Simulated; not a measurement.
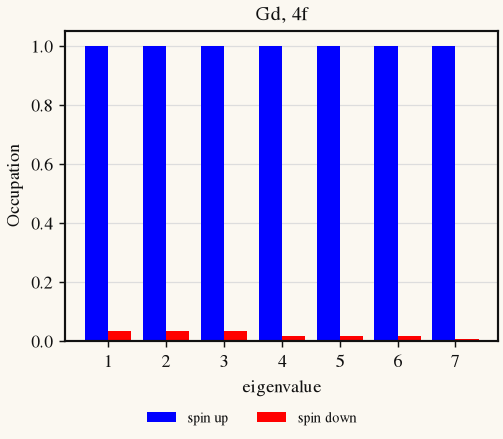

Eigenvalues of the local occupation matrix of the f shell (Löwdin-orthogonalised atomic projectors). System: GdBPd3, space group Pm-3m (No. 221), 5 atoms in the cell. Level of theory: DFT PBEsol, scalar-relativistic, plane waves, PAW, spin-polarised, 4×4×4 k mesh.

Counting eigenvalues over 0.6 as filled, Gd has 7 filled f states (f⁷), 7 up and 0 down; the eigenvalues sum to 7.2. The small eigenvalues come from mixing with neighbours' orbitals.

The run may have settled in a state above the lowest, so this need not be the ground state. The k mesh is coarse for this system. The cell is at 15 GPa in this functional. Spin-orbit coupling is left out, which matters for Gd. Open shells can settle in several states, and this one need not be the lowest.

Cost: the PBEsol single point behind this (5 atoms in its input) took 1.9 s of wall time on 8 threads of Arm Neoverse V2, with a peak memory of 0.47 GiB. The host was shared with other jobs. The program was a development build.
